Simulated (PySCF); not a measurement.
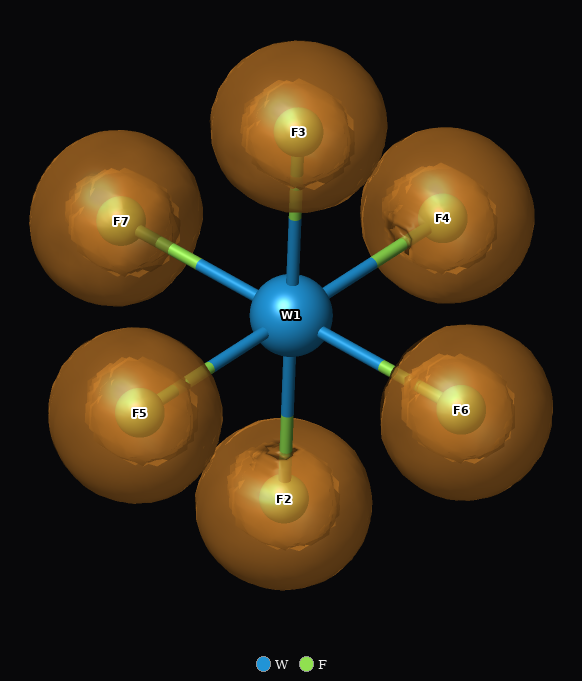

The picture shows: F6W (WF6). Isosurface of the ELF at 0.8 (orange), seen at an oblique angle. Only the valence region is drawn (cores and ρ < 0.01 e/Å³ removed).

Geometry: PBE0-D3(BJ)/def2-SVP; core potentials replace the inner electrons of W.

The calculation used DFT single point, gas phase, functional PBE0 (PySCF).

```yaml
atoms:
  - { symbol: W, position_ang: [0.0009, 0.0017, -0.0078] }
  - { symbol: F, position_ang: [0.0037, -0.0004, 1.8307] }
  - { symbol: F, position_ang: [0.0004, 0.0025, -1.8463] }
  - { symbol: F, position_ang: [1.8393, 0.0009, -0.0087] }
  - { symbol: F, position_ang: [-1.8376, 0.0039, -0.0054] }
  - { symbol: F, position_ang: [0.0013, 1.8403, -0.0071] }
  - { symbol: F, position_ang: [-0.0018, -1.8368, -0.0100] }
```

Describe the localisation domains.

The surface consists of six regions wrapped around F (the valence shell of each).

Values along some short contacts:
W–F (1.84 Å): the ELF peaks at about 0.85 in the valence shell of F, 0.5 Å from its nucleus, and drops to about 0.20 between the two atoms.

Timing: the PySCF run behind this (7 atoms in its input) took 11 s of wall time on one thread of Arm Neoverse V1, with a peak memory of 0.56 GiB. The host was shared with other jobs, which can slow a run.
